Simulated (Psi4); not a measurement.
Run report: C$_{3}$H$_{5}$F$_{3}$, interaction calculation (part 1 of 2)

C$_{3}$H$_{5}$F$_{3}$, computed with SAPT0/jun-cc-pV(D+d)Z, RHF (Psi4 1.11).

The geometry comes from this level: GFN2-xTB.

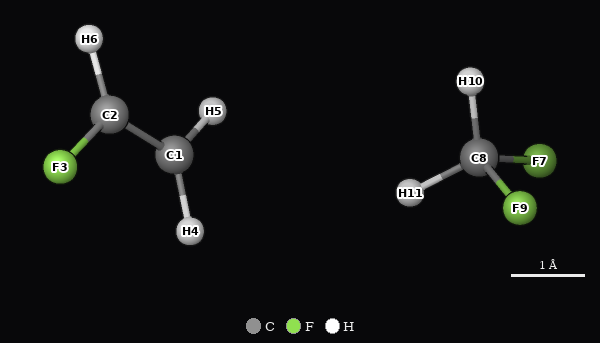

The structure as given in the input (ball-and-stick view, seen at a tilt; atoms are numbered from 1 in the order of the input). Bond lengths as drawn: C–C 1.32 Å, C–F 1.34 Å and C–H 1.07 to 1.10 Å.

**The input (input.inp)**
```
memory 1.6 GB

molecule geom {
  0 1
  C      0.250680    -0.671830     1.509680
  C      1.355310    -0.768560     2.217130
  F      1.995580    -1.933860     2.377640
  H     -0.184090    -1.532550     1.033070
  H     -0.243860     0.273710     1.401650
  H      1.858970     0.037500     2.731530
  --
  0 1
  F     -2.093260     1.527940    -2.634690
  C     -0.978120     0.925710    -2.186870
  F     -0.469510     0.185260    -3.185900
  H     -0.246410     1.696910    -1.908710
  H     -1.245290     0.259760    -1.354540
  symmetry c1
  no_reorient
  no_com
}

set {
  basis    jun-cc-pV(D+d)Z
  scf_type df
}

E, wfn = energy('sapt0', return_wfn=True)
```

Run on 1 thread of AMD EPYC (Zen 3), 176 GiB of memory available, shared host.

Launched with:
```bash
psi4 -n 1 input.inp input.out
```

**What the program printed**
```
Psi4 1.11 release

   => Loading Basis Set <=

    Name: JUN-CC-PV(D+D)Z
    Role: ORBITAL
    Keyword: BASIS

   => Loading Basis Set <=

    Name: JUN-CC-PV(D+D)Z
    Role: ORBITAL
    Keyword: BASIS

  //>>>>>>>>>>>>>>>>>>>>>>>>>>>>>>>>>>>//
  //              Dimer HF             //
  //<<<<<<<<<<<<<<<<<<<<<<<<<<<<<<<<<<<//

   => Loading Basis Set <=

    Name: JUN-CC-PV(D+D)Z
    Role: ORBITAL
    Keyword: BASIS

         ---------------------------------------------------------
                                   SCF
                              RHF Reference
                        1 Threads,   1525 MiB Core
         ---------------------------------------------------------

  ==> Geometry <==

    Molecular point group: c1
    Full point group: C1

    Geometry (in Angstrom), charge = 0, multiplicity = 1:

       Center              X                  Y                   Z               Mass
    ------------   -----------------  -----------------  -----------------  -----------------
         C            0.250680000000    -0.671830000000     1.509680000000    12.000000000000
         C            1.355310000000    -0.768560000000     2.217130000000    12.000000000000
         F            1.995580000000    -1.933860000000     2.377640000000    18.998403162730
         H           -0.184090000000    -1.532550000000     1.033070000000     1.007825032230
         H           -0.243860000000     0.273710000000     1.401650000000     1.007825032230
         H            1.858970000000     0.037500000000     2.731530000000     1.007825032230
         F           -2.093260000000     1.527940000000    -2.634690000000    18.998403162730
         C           -0.978120000000     0.925710000000    -2.186870000000    12.000000000000
         F           -0.469510000000     0.185260000000    -3.185900000000    18.998403162730
         H           -0.246410000000     1.696910000000    -1.908710000000     1.007825032230
         H           -1.245290000000     0.259760000000    -1.354540000000     1.007825032230

  Running in c1 symmetry.

  Rotational constants: A =      0.22780  B =      0.01930  C =      0.01813 [cm^-1]
  Rotational constants: A =   6829.41446  B =    578.56734  C =    543.40252 [MHz]
  Nuclear repulsion =  204.926760687942789

  Charge       = 0
  Multiplicity = 1
  Electrons    = 50
  Nalpha       = 25
  Nbeta        = 25

  ==> Algorithm <==

  SCF Algorithm Type is DF.
  DIIS enabled.
  MOM disabled.
  Fractional occupation disabled.
  Guess Type is SAD.
  Energy threshold   = 1.00e-08
  Density threshold  = 1.00e-08
  Integral threshold = 1.00e-12

  ==> Primary Basis <==

  Basis Set: JUN-CC-PV(D+D)Z
    Blend: JUN-CC-PV(D+D)Z
    Number of shells: 63
    Number of basis functions: 133
    Number of Cartesian functions: 139
    Spherical Harmonics?: true
    Max angular momentum: 2

   => Loading Basis Set <=

    Name: (JUN-CC-PV(D+D)Z AUX)
    Role: JKFIT
    Keyword: DF_BASIS_SCF

  ==> Integral Setup <==

  DFHelper Memory: AOs need 0.072 GiB; user supplied 1.118 GiB.
  SCF_SUBTYPE=INCORE selected. In-core MEM_DF algorithm will be used.
  Using in-core AOs.

  ==> MemDFJK: Density-Fitted J/K Matrices <==

    J tasked:                   Yes
    K tasked:                   Yes
    wK tasked:                   No
    Memory [MiB]:              1144
    Algorithm:                 Core
    Schwarz Cutoff:           1E-12
    Mask sparsity (%):      14.7210
    Fitting Condition:        1E-10

   => Auxiliary Basis Set <=

  Basis Set: (JUN-CC-PV(D+D)Z AUX)
    Blend: JUN-CC-PVDZ-JKFIT
    Number of shells: 207
    Number of basis functions: 589
    Number of Cartesian functions: 671
    Spherical Harmonics?: true
    Max angular momentum: 3

  Minimum eigenvalue in the overlap matrix is 3.5884751885E-04.
  Reciprocal condition number of the overlap matrix is 5.1451901297E-05.
    Using symmetric orthogonalization.

  ==> Pre-Iterations <==

  SCF Guess: Superposition of Atomic Densities via on-the-fly atomic UHF (no occupation information).

   -------------------------
    Irrep   Nso     Nmo
   -------------------------
     A        133     133
   -------------------------
    Total     133     133
   -------------------------

  ==> Iterations <==

                           Total Energy        Delta E     RMS |[F,P]|

   @DF-RHF iter SAD:  -413.51894803041336   -4.13519e+02   0.00000e+00
   @DF-RHF iter   1:  -414.70811709267468   -1.18917e+00   3.66463e-03 ADIIS/DIIS
   @DF-RHF iter   2:  -414.80315775179099   -9.50407e-02   1.80879e-03 ADIIS/DIIS
   @DF-RHF iter   3:  -414.82418995773003   -2.10322e-02   3.27627e-04 ADIIS/DIIS
   @DF-RHF iter   4:  -414.82550081981117   -1.31086e-03   9.40789e-05 DIIS
   @DF-RHF iter   5:  -414.82561040631907   -1.09587e-04   2.51823e-05 DIIS
   @DF-RHF iter   6:  -414.82562183400216   -1.14277e-05   7.68069e-06 DIIS
   @DF-RHF iter   7:  -414.82562349066848   -1.65667e-06   4.02386e-06 DIIS
   @DF-RHF iter   8:  -414.82562373850345   -2.47835e-07   8.97780e-07 DIIS
   @DF-RHF iter   9:  -414.82562376275524   -2.42518e-08   2.49342e-07 DIIS
   @DF-RHF iter  10:  -414.82562376391087   -1.15563e-09   1.12956e-07 DIIS
   @DF-RHF iter  11:  -414.82562376409282   -1.81956e-10   2.49623e-08 DIIS
   @DF-RHF iter  12:  -414.82562376410596   -1.31308e-11   4.38375e-09 DIIS
  Energy and wave function converged.

  ==> Post-Iterations <==

    Orbital Energies [Eh]
    ---------------------

    Doubly Occupied:

       1A    -26.328715     2A    -26.328231     3A    -26.328098
       4A    -11.419905     5A    -11.346153     6A    -11.254320
       7A     -1.681455     8A     -1.643708     9A     -1.617200
      10A     -1.068616    11A     -0.978018    12A     -0.851020
      13A     -0.788220    14A     -0.781961    15A     -0.766869
      16A     -0.750198    17A     -0.700017    18A     -0.697569
      19A     -0.674532    20A     -0.638528    21A     -0.627367
      22A     -0.601815    23A     -0.569261    24A     -0.538618
      25A     -0.397594

    Virtual:

      26A      0.063523    27A      0.064821    28A      0.080856
      29A      0.082462    30A      0.094844    31A      0.103037
      32A      0.105759    33A      0.113038    34A      0.131013
      35A      0.151286    36A      0.185473    37A      0.211707
      38A      0.232637    39A      0.256851    40A      0.267356
      41A      0.278670    42A      0.289094    43A      0.292173
      44A      0.293472    45A      0.308818    46A      0.324563
      47A      0.332374    48A      0.336616    49A      0.347080
      50A      0.350553    51A      0.367020    52A      0.368441
      53A      0.379859    54A      0.408306    55A      0.437878
      56A      0.481082    57A      0.505912    58A      0.525332
      59A      0.540183    60A      0.717184    61A      0.763136
      62A      0.783672    63A      0.796378    64A      0.804518
      65A      0.853762    66A      0.866048    67A      0.887144
      68A      0.903582    69A      0.916524    70A      0.958057
      71A      0.975838    72A      0.989550    73A      1.117222
      74A      1.144866    75A      1.189648    76A      1.225889
      77A      1.230418    78A      1.292822    79A      1.308908
      80A      1.383947    81A      1.389807    82A      1.616255
      83A      1.681599    84A      1.699175    85A      1.711513
      86A      1.720974    87A      1.730453    88A      1.760623
      89A      1.768388    90A      1.778428    91A      1.781700
      92A      1.800358    93A      1.829565    94A      1.853872
      95A      1.874575    96A      1.923350    97A      1.930572
      98A      1.946080    99A      1.971478   100A      1.972521
     101A      2.006427   102A      2.058895   103A      2.147586
     104A      2.155116   105A      2.244680   106A      2.278150
     107A      2.281052   108A      2.297790   109A      2.501839
     110A      2.617155   111A      2.643052   112A      2.660212
     113A      2.736248   114A      2.739959   115A      2.847692
     116A      2.925870   117A      3.020093   118A      3.277678
     119A      3.946202   120A      3.957579   121A      3.972079
     122A      3.978132   123A      4.004877   124A      4.008592
     125A      4.016108   126A      4.189046   127A      4.224016
     128A      4.333069   129A      4.398366   130A      4.404865
     131A      4.541640   132A      4.579847   133A      4.644718

    Final Occupation by Irrep:
              A
    DOCC [    25 ]
    NA   [    25 ]
    NB   [    25 ]

  @DF-RHF Final Energy:  -414.82562376410596

   => Energetics <=

    Nuclear Repulsion Energy =            204.9267606879427888
    One-Electron Energy =                -980.7487956482813161
    Two-Electron Energy =                 360.9964111962326001
    Total Energy =                       -414.8256237641059556

Computation Completed

Properties will be evaluated at   0.000000,   0.000000,   0.000000 [a0]

Properties computed using the SCF density matrix

 Multipole Moments:

 ------------------------------------------------------------------------------------
     Multipole            Electronic (a.u.)      Nuclear  (a.u.)        Total (a.u.)
 ------------------------------------------------------------------------------------

 L = 1.  Multiply by 2.5417464519 to convert [e a0] to [Debye]
 Dipole X            :          2.7244521           -2.6421584            0.0822937
 Dipole Y            :          8.8596822           -8.1989358            0.6607464
 Dipole Z            :         38.3006716          -37.4995552            0.8011164
 Magnitude           :                                                    1.0417032

 ------------------------------------------------------------------------------------

	total time  =          3 seconds =       0.05 minutes

  //>>>>>>>>>>>>>>>>>>>>>>>>>>>>>>>>>>>//
  //            Monomer A HF           //
  //<<<<<<<<<<<<<<<<<<<<<<<<<<<<<<<<<<<//

  ==> Geometry <==

    Molecular point group: c1
    Full point group: C1

    Geometry (in Angstrom), charge = 0, multiplicity = 1:

       Center              X                  Y                   Z               Mass
    ------------   -----------------  -----------------  -----------------  -----------------
         C            0.250680000000    -0.671830000000     1.509680000000    12.000000000000
         C            1.355310000000    -0.768560000000     2.217130000000    12.000000000000
         F            1.995580000000    -1.933860000000     2.377640000000    18.998403162730
         H           -0.184090000000    -1.532550000000     1.033070000000     1.007825032230
         H           -0.243860000000     0.273710000000     1.401650000000     1.007825032230
         H            1.858970000000     0.037500000000     2.731530000000     1.007825032230
      Gh(F)          -2.093260000000     1.527940000000    -2.634690000000    18.998403162730
      Gh(C)          -0.978120000000     0.925710000000    -2.186870000000    12.000000000000
      Gh(F)          -0.469510000000     0.185260000000    -3.185900000000    18.998403162730
      Gh(H)          -0.246410000000     1.696910000000    -1.908710000000     1.007825032230
      Gh(H)          -1.245290000000     0.259760000000    -1.354540000000     1.007825032230

  Running in c1 symmetry.

  Rotational constants: A =      0.22780  B =      0.01930  C =      0.01813 [cm^-1]
  Rotational constants: A =   6829.41446  B =    578.56734  C =    543.40252 [MHz]
  Nuclear repulsion =   67.838118458685827

  Charge       = 0
  Multiplicity = 1
  Electrons    = 24
  Nalpha       = 12
  Nbeta        = 12

  ==> Iterations <==

                           Total Energy        Delta E     RMS |[F,P]|

   @DF-RHF iter SAD:  -176.17071206631078   -1.76171e+02   0.00000e+00
   @DF-RHF iter   1:  -176.83307883875725   -6.62367e-01   2.63110e-03 ADIIS/DIIS
   @DF-RHF iter   2:  -176.89178819439940   -5.87094e-02   1.11914e-03 ADIIS/DIIS
   @DF-RHF iter   3:  -176.90182808513168   -1.00399e-02   2.18661e-04 ADIIS/DIIS
   @DF-RHF iter   4:  -176.90258685343193   -7.58768e-04   8.13948e-05 DIIS
   @DF-RHF iter   5:  -176.90266165330820   -7.47999e-05   1.98321e-05 DIIS
   @DF-RHF iter   6:  -176.90267017949483   -8.52619e-06   7.51442e-06 DIIS
   @DF-RHF iter   7:  -176.90267157179767   -1.39230e-06   3.43792e-06 DIIS
   @DF-RHF iter   8:  -176.90267176013356   -1.88336e-07   8.20434e-07 DIIS
   @DF-RHF iter   9:  -176.90267177733068   -1.71971e-08   1.61530e-07 DIIS
   @DF-RHF iter  10:  -176.90267177788817   -5.57492e-10   3.59281e-08 DIIS
   @DF-RHF iter  11:  -176.90267177791966   -3.14913e-11   7.49054e-09 DIIS
  Energy and wave function converged.

  ==> Post-Iterations <==

    Final Occupation by Irrep:
              A
    DOCC [    12 ]
    NA   [    12 ]
    NB   [    12 ]

  @DF-RHF Final Energy:  -176.90267177791966

   => Energetics <=

    Nuclear Repulsion Energy =             67.8381184586858268
    One-Electron Energy =                -377.2880268199920124
    Two-Electron Energy =                 132.5472365833865354
    Total Energy =                       -176.9026717779196645

Computation Completed

Properties will be evaluated at   0.000000,   0.000000,   0.000000 [a0]

Properties computed using the SCF density matrix
```

The Psi4 run behind this (11 atoms in its input) took 11 s on one thread of AMD EPYC 7R43 (Zen 3). The machine was shared, so the time is rough.
